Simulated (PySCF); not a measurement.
# C₅H₉NS: magnetic properties

What do calculations give for the magnetic properties of C₅H₉NS (`CCCSCC#N`)?

Programs: PySCF 2.14.0, with routines of our own; each step states its level. All values are computed. Atoms count from 0.

## 1. The starting structure

16 atoms, charge 0, multiplicity 1; geometry from: GFN2-xTB.

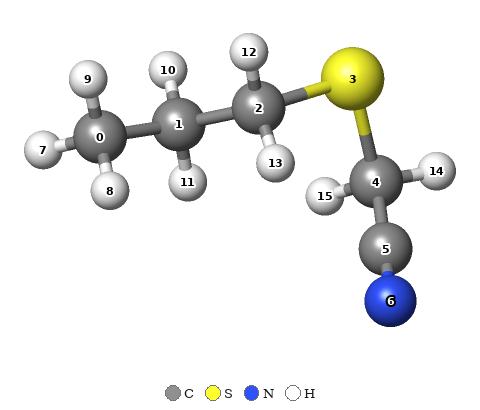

The starting geometry (carbon grey, sulfur yellow, nitrogen blue, hydrogen white).

## 2. Magnetic properties: GIAO PBE0/pcSseg-1

The job: settings as JSON, then the geometry in Å.

```
{"job": {"kind": "mag", "xc": "PBE0", "basis": "pcSseg-1", "isotopologues": 2}, "charge": 0, "multiplicity": 1}
C     -2.322484    -0.497853    -0.060575
C     -1.072527     0.367729    -0.167378
C     -0.070007    -0.000801     0.914771
S      1.360630     1.124997     0.990825
C      2.234680     0.700144    -0.572606
C      2.493352    -0.706709    -0.633554
N      2.650961    -1.839344    -0.650009
H     -3.027926    -0.241533    -0.846993
H     -2.065497    -1.550407    -0.157270
H     -2.808739    -0.348384     0.900733
H     -1.342065     1.421374    -0.064726
H     -0.623442     0.226713    -1.153374
H     -0.523168     0.085508     1.902593
H      0.308853    -1.015468     0.786565
H      3.169311     1.261355    -0.545804
H      1.630467     1.021622    -1.423177
```

With the program's defaults for keys left out, this is: GIAO PBE0/pcSseg-1 magnetisability, rotational g tensor and spin-rotation constants, non-relativistic, gas phase.

On the command line:

```sh
$ OMP_NUM_THREADS=1 python excited_run.py task.json out
```

The driver reads the jobs from task.json and runs them one after another.

Output:

```text
coarse grid: 13696 points
cycle   1  E = -648.2761606810  dE =  7.001e-01  |g| = 4.852e-01  |ddm| = 3.560e+00
cycle   2  E = -648.1267387644  dE =  1.494e-01  |g| = 9.606e-01  |ddm| = 1.199e+00
cycle   3  E = -648.3332802116  dE = -2.065e-01  |g| = 1.381e-01  |ddm| = 7.727e-01
cycle   4  E = -648.3374562021  dE = -4.176e-03  |g| = 4.045e-02  |ddm| = 1.219e-01
cycle   5  E = -648.3378149851  dE = -3.588e-04  |g| = 9.902e-03  |ddm| = 4.294e-02
cycle   6  E = -648.3378399569  dE = -2.497e-05  |g| = 2.730e-03  |ddm| = 1.518e-02
cycle   7  E = -648.3378414957  dE = -1.539e-06  |g| = 8.011e-04  |ddm| = 2.860e-03
final grid: 127128 points
cycle   8  E = -648.3818971116  dE = -3.260e-05  |g| = 9.069e-03  |ddm| = 2.750e-02
cycle   9  E = -648.3818857220  dE =  1.139e-05  |g| = 1.127e-02  |ddm| = 1.772e-02
cycle  10  E = -648.3819176818  dE = -3.196e-05  |g| = 6.579e-04  |ddm| = 1.088e-02
cycle  11  E = -648.3819177784  dE = -9.662e-08  |g| = 3.115e-04  |ddm| = 1.003e-03
cycle  12  E = -648.3819177954  dE = -1.696e-08  |g| = 1.548e-04  |ddm| = 2.934e-04
cycle  13  E = -648.3819178002  dE = -4.753e-09  |g| = 4.023e-05  |ddm| = 1.298e-04
cycle  14  E = -648.3819178005  dE = -3.686e-10  |g| = 8.080e-06  |ddm| = 3.646e-05
converged SCF energy = -648.3819178005

Magnetisability tensor (1e-30 J/T^2)
    -1332.97      -12.50       -0.80
      -12.50    -1401.46      -18.24
       -0.80      -18.24    -1318.15
isotropic -1350.86   principal values   -1407.35  -1331.09  -1314.15
isotropic susceptibility -81.351 1e-6 cm^3/mol

Inertial axes            a          b          c
rot. const./GHz      2.9447     1.3530     1.0543
chi total           -80.181    -84.171    -79.701
chi diamagnetic    -501.956  -1007.790  -1233.962
chi paramagnetic    421.775    923.620   1154.261
quadrupole/D A        3.648     -8.823      5.175
g nuclear            0.5614     0.5841     0.5631
g electronic        -0.5835    -0.5871    -0.5717
g total             -0.0221    -0.0030    -0.0086

Spin-rotation constants (kHz, H = +C I.J)
atom  isotope        aa         bb         cc
  6    14N        0.621      0.123      0.189
  7     1H       -0.194     -0.140     -0.029
  8     1H       -0.290     -0.023     -0.093
  9     1H       -0.202     -0.110     -0.057
 10     1H       -0.275     -0.025     -0.089
 11     1H       -0.206     -0.103     -0.049
 12     1H       -0.203     -0.109     -0.043
 13     1H       -0.225     -0.012     -0.091
 14     1H       -0.056     -0.090     -0.112
 15     1H       -0.208     -0.140     -0.004
  0    13C*       0.392      0.188      0.147
  1    13C*       0.486      0.197      0.165
  2    13C*       0.487      0.242      0.179
  3    33S*       0.679      0.413      0.291
  4    13C*       0.428      0.174      0.151
  5    13C*       1.289      0.173      0.337
* in the singly substituted isotopologue

Isotopologues: g along a, b, c
2H    at 7,8,9,10,11,12    -0.0206    -0.0025    -0.0078
13C   at 0                 -0.0222    -0.0029    -0.0085
```

It took 26 s on 1 thread of Arm Neoverse V2, shared host; peak memory 0.76 GiB.

In short:

| quantity | value |
| --- | --- |
| magnetisability | -1351·10⁻³⁰ J/T² |
| molar susceptibility | -81.4·10⁻⁶ cm³/mol |
| rotational g (a, b, c) | -0.0221, -0.0030, -0.0086 |

Orbitals, density, ELF and potential are computed afterwards from the orbital file.

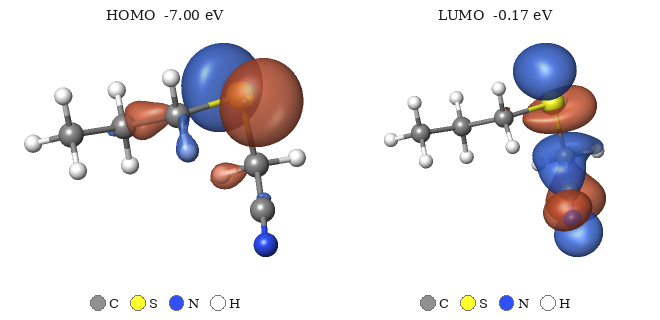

PBE0/pcSseg-1 orbitals near the gap, drawn at the value that encloses 70 % of each; the two colours are the two signs.

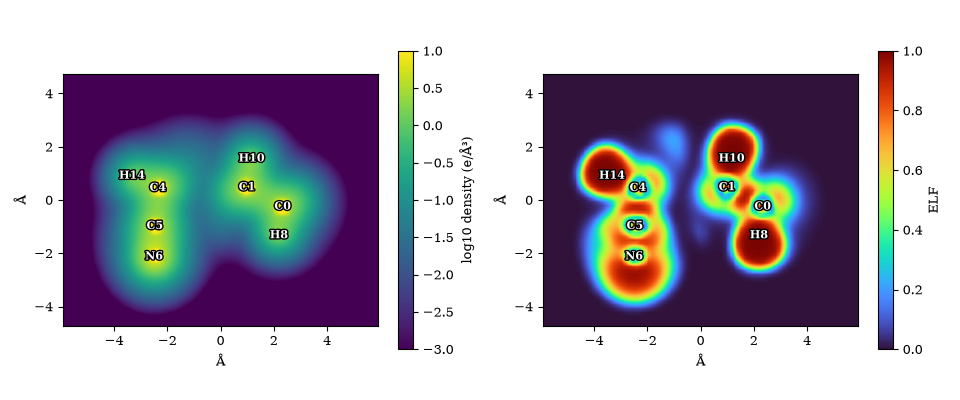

Density (left) and ELF (right) in a plane through or near 8 of the atoms.

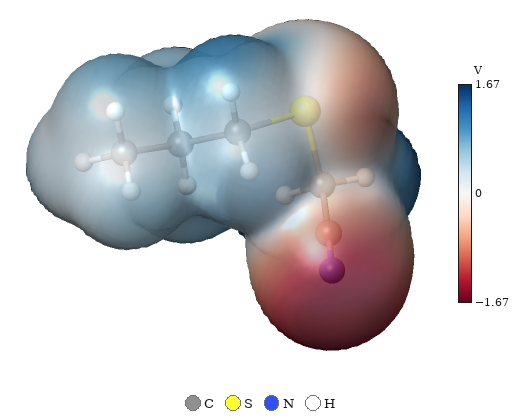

Electrostatic potential on the surface of density 0.002 e/bohr³; red is low, blue high. It runs from -1.67 V near N6 to 1.46 V near H14.

## 3. Magnetic properties: common gauge origin HCTH407/pcSseg-0

Settings changed since step 2:

```diff
@@ -1,2 +1,2 @@
-{"job": {"kind": "mag", "xc": "PBE0", "basis": "pcSseg-1", "isotopologues": 2}, "charge": 0, "multiplicity": 1}
+{"job": {"kind": "mag", "xc": "HCTH407", "basis": "pcSseg-0", "gauge": [0, 0, 0]}, "charge": 0, "multiplicity": 1}
 C     -2.322484    -0.497853    -0.060575
```

Level: common gauge origin HCTH407/pcSseg-0 magnetisability, rotational g tensor and spin-rotation constants, non-relativistic, gas phase.

Output:

```text
coarse grid: 13696 points
cycle   1  E = -647.8127073664  dE =  4.471e-01  |g| = 4.869e-01  |ddm| = 4.305e+00
cycle   2  E = -647.5345455951  dE =  2.782e-01  |g| = 1.191e+00  |ddm| = 2.438e+00
cycle   3  E = -647.8618619566  dE = -3.273e-01  |g| = 2.620e-01  |ddm| = 1.563e+00
cycle   4  E = -647.8778423240  dE = -1.598e-02  |g| = 4.062e-02  |ddm| = 2.928e-01
cycle   5  E = -647.8782100303  dE = -3.677e-04  |g| = 1.548e-02  |ddm| = 1.089e-01
cycle   6  E = -647.8782743637  dE = -6.433e-05  |g| = 4.129e-03  |ddm| = 3.383e-02
cycle   7  E = -647.8782784890  dE = -4.125e-06  |g| = 1.118e-03  |ddm| = 6.322e-03
final grid: 127128 points
cycle   8  E = -647.8825179430  dE = -2.582e-05  |g| = 8.323e-03  |ddm| = 5.420e-02
cycle   9  E = -647.8824788941  dE =  3.905e-05  |g| = 1.452e-02  |ddm| = 4.212e-02
cycle  10  E = -647.8825352165  dE = -5.632e-05  |g| = 3.220e-03  |ddm| = 2.544e-02
cycle  11  E = -647.8825374645  dE = -2.248e-06  |g| = 5.795e-04  |ddm| = 3.772e-03
cycle  12  E = -647.8825375407  dE = -7.616e-08  |g| = 8.374e-05  |ddm| = 8.349e-04
cycle  13  E = -647.8825375424  dE = -1.751e-09  |g| = 3.546e-05  |ddm| = 2.246e-04
cycle  14  E = -647.8825375428  dE = -3.624e-10  |g| = 7.069e-06  |ddm| = 7.739e-05
converged SCF energy = -647.8825375428

Magnetisability tensor (1e-30 J/T^2)
    -5541.10     -329.11     -235.41
     -329.11   -10368.02     1297.67
     -235.41     1297.67   -10827.14
isotropic -8912.09   principal values  -11915.55  -9322.80  -5497.91
isotropic susceptibility -536.698 1e-6 cm^3/mol

Inertial axes            a          b          c
rot. const./GHz      2.9447     1.3530     1.0543
chi total          -331.994   -565.566   -712.535
chi diamagnetic    -502.822  -1008.097  -1234.837
chi paramagnetic    170.828    442.531    522.302
quadrupole/D A        3.959     -9.462      5.502
g nuclear            0.5614     0.5841     0.5631
g electronic        -0.2363    -0.2813    -0.2587
g total              0.3250     0.3028     0.3044

Spin-rotation constants (kHz, H = +C I.J)
atom  isotope        aa         bb         cc
  6    14N        0.752      0.142      0.248
  7     1H       -0.069      0.591      0.572
  8     1H        0.190     -0.448     -0.202
  9     1H       -0.791      0.557      0.306
 10     1H       -0.610     -0.043     -0.251
 11     1H       -0.451     -0.809     -0.774
 12     1H       -0.156     -0.112     -0.271
 13     1H       -0.974     -0.657     -0.916
 14     1H       -0.328      0.379      0.122
 15     1H       -0.456     -0.453     -0.628
  0    13C*       0.212      0.138      0.092
  1    13C*       0.139     -0.011     -0.034
  2    13C*       0.065      0.002     -0.070
  3    33S*       0.824      0.417      0.333
  4    13C*      -0.017      0.043     -0.032
  5    13C*       0.914      0.118      0.206
* in the singly substituted isotopologue
```

Run time: 6.7 s. Hardware: 1 thread of Arm Neoverse V2, shared host; peak memory 0.44 GiB.

The run ended normally, but its values are not to be used for the molecule: a common gauge origin replaces GIAOs, so the magnetic properties depend on where the origin lies.

## 4. Magnetic properties: GIAO BP86/6-31++G**

Settings changed since step 3:

```diff
@@ -1,2 +1,2 @@
-{"job": {"kind": "mag", "xc": "HCTH407", "basis": "pcSseg-0", "gauge": [0, 0, 0]}, "charge": 0, "multiplicity": 1}
+{"job": {"kind": "mag", "xc": "BP86", "basis": "6-31++G**", "scf": {"damp": 2.0, "max_cycle": 78}}, "charge": 0, "multiplicity": 1}
 C     -2.322484    -0.497853    -0.060575
```

With the program's defaults for keys left out, this is: GIAO BP86/6-31++G** magnetisability, rotational g tensor and spin-rotation constants, non-relativistic, gas phase.

Output:

```text
damping 2.00 in the first 6 cycles
final grid: 127128 points
cycle   1  E = -648.8034015294  dE =  5.549e-01  |g| = 5.855e-01  |ddm| = 4.975e+00
cycle   2  E = -647.7039949433  dE =  1.099e+00  |g| = 2.154e+00  |ddm| = 2.211e+00
cycle   3  E = -628.2657260822  dE =  1.944e+01  |g| = 7.586e+00  |ddm| = 9.116e+00
cycle   4  E = -545.5780897684  dE =  8.269e+01  |g| = 1.248e+01  |ddm| = 4.400e+01
cycle   5  E = -185.0849339210  dE =  3.605e+02  |g| = 1.320e+01  |ddm| = 3.066e+02
cycle   6  E = -348.6924918868  dE = -1.636e+02  |g| = 1.335e+01  |ddm| = 3.778e+02
cycle   7  E = -137.5418030601  dE =  2.112e+02  |g| = 2.038e+01  |ddm| = 3.171e+02
cycle   8  E = -594.0054632685  dE = -4.565e+02  |g| = 9.174e+00  |ddm| = 2.199e+02
cycle   9  E = -627.4053603053  dE = -3.340e+01  |g| = 5.747e+00  |ddm| = 6.981e+02
cycle  10  E = -641.2470916641  dE = -1.384e+01  |g| = 4.747e+00  |ddm| = 7.839e+02
cycle  11  E = -643.9154292058  dE = -2.668e+00  |g| = 3.725e+00  |ddm| = 2.085e+01
cycle  12  E = -648.1128723047  dE = -4.197e+00  |g| = 1.610e+00  |ddm| = 1.886e+01
cycle  13  E = -648.6407284881  dE = -5.279e-01  |g| = 9.253e-01  |ddm| = 4.250e+00
cycle  14  E = -648.7200629413  dE = -7.933e-02  |g| = 8.222e-01  |ddm| = 3.002e+00
cycle  15  E = -648.8323606472  dE = -1.123e-01  |g| = 4.971e-01  |ddm| = 1.281e+00
cycle  16  E = -648.8928701845  dE = -6.051e-02  |g| = 1.548e-01  |ddm| = 1.286e+00
cycle  17  E = -648.8983078594  dE = -5.438e-03  |g| = 3.771e-02  |ddm| = 4.090e-01
cycle  18  E = -648.8986654314  dE = -3.576e-04  |g| = 1.076e-02  |ddm| = 1.493e-01
cycle  19  E = -648.8986978368  dE = -3.241e-05  |g| = 1.742e-03  |ddm| = 3.329e-02
cycle  20  E = -648.8986985887  dE = -7.519e-07  |g| = 5.963e-04  |ddm| = 6.332e-03
cycle  21  E = -648.8986986903  dE = -1.016e-07  |g| = 1.084e-04  |ddm| = 1.627e-03
cycle  22  E = -648.8986987206  dE = -3.028e-08  |g| = 3.732e-05  |ddm| = 3.773e-04
cycle  23  E = -648.8986986936  dE =  2.700e-08  |g| = 2.022e-05  |ddm| = 1.408e-04
cycle  24  E = -648.8986987209  dE = -2.738e-08  |g| = 5.432e-06  |ddm| = 4.973e-05
cycle  25  E = -648.8986987209  dE = -9.095e-13  |g| = 5.650e-06  |ddm| = 1.712e-05
converged SCF energy = -648.8986987209

Magnetisability tensor (1e-30 J/T^2)
    -1303.60      -10.60       -1.16
      -10.60    -1374.10      -16.60
       -1.16      -16.60    -1294.30
isotropic -1324.00   principal values   -1378.92  -1302.18  -1290.90
isotropic susceptibility -79.733 1e-6 cm^3/mol

Inertial axes            a          b          c
rot. const./GHz      2.9447     1.3530     1.0543
chi total           -78.428    -82.469    -78.303
chi diamagnetic    -502.269  -1007.980  -1234.246
chi paramagnetic    423.841    925.511   1155.943
quadrupole/D A        3.735     -8.946      5.212
g nuclear            0.5614     0.5841     0.5631
g electronic        -0.5863    -0.5883    -0.5726
g total             -0.0250    -0.0042    -0.0094

Spin-rotation constants (kHz, H = +C I.J)
atom  isotope        aa         bb         cc
  6    14N        0.529      0.109      0.162
  7     1H       -0.192     -0.140     -0.029
  8     1H       -0.290     -0.021     -0.093
  9     1H       -0.200     -0.111     -0.057
 10     1H       -0.271     -0.022     -0.087
 11     1H       -0.201     -0.099     -0.046
 12     1H       -0.200     -0.108     -0.040
 13     1H       -0.219     -0.008     -0.088
 14     1H       -0.046     -0.090     -0.110
 15     1H       -0.197     -0.139      0.000
  0    13C*       0.354      0.171      0.135
  1    13C*       0.453      0.183      0.154
  2    13C*       0.452      0.230      0.170
  3    33S*       0.709      0.403      0.286
  4    13C*       0.405      0.161      0.141
  5    13C*       1.125      0.159      0.293
* in the singly substituted isotopologue
```

It took 54 s on 1 thread of Arm Neoverse V2, shared host; peak memory 0.61 GiB.

Despite a damping factor outside the range 0 to 1, the SCF converged in 25 cycles.

From this job:

| quantity | value |
| --- | --- |
| magnetisability | -1324·10⁻³⁰ J/T² |
| molar susceptibility | -79.7·10⁻⁶ cm³/mol |
| rotational g (a, b, c) | -0.0250, -0.0042, -0.0094 |

## 5. The levels compared

| level | ξ (10⁻³⁰ J/T²) | g(a) | g(b) | gap (eV) | functions | time |
| --- | --- | --- | --- | --- | --- | --- |
| GIAO PBE0/pcSseg-1 | -1351 | -0.0221 | -0.0030 | 6.83 | 171 | 26 s |
| GIAO BP86/6-31++G** | -1324 | -0.0250 | -0.0042 | 4.44 | 184 | 54 s |

## 6. Summary of results

| quantity | value |
| --- | --- |
| magnetisability (step 2, GIAO PBE0/pcSseg-1) | -1351·10⁻³⁰ J/T² |
| molar susceptibility (step 2, GIAO PBE0/pcSseg-1) | -81.4·10⁻⁶ cm³/mol |
| rotational g (a, b, c) (step 2, GIAO PBE0/pcSseg-1) | -0.0221, -0.0030, -0.0086 |
| surface potential, least and greatest | -1.67 V and 1.46 V |
| magnetisability over the levels | -1351 to -1324·10⁻³⁰ J/T² |
| runs | 0 failed, 1 ended on unsound input |

In words: The magnetisability spreads by 2.0 % over 2 levels, from GIAO PBE0/pcSseg-1 (26 s) to GIAO BP86/6-31++G** (54 s); the runs took 26 s to 54 s. Two levels can agree by chance, so this spread shows no convergence. Vibrational averaging and real surroundings are missing from these values.
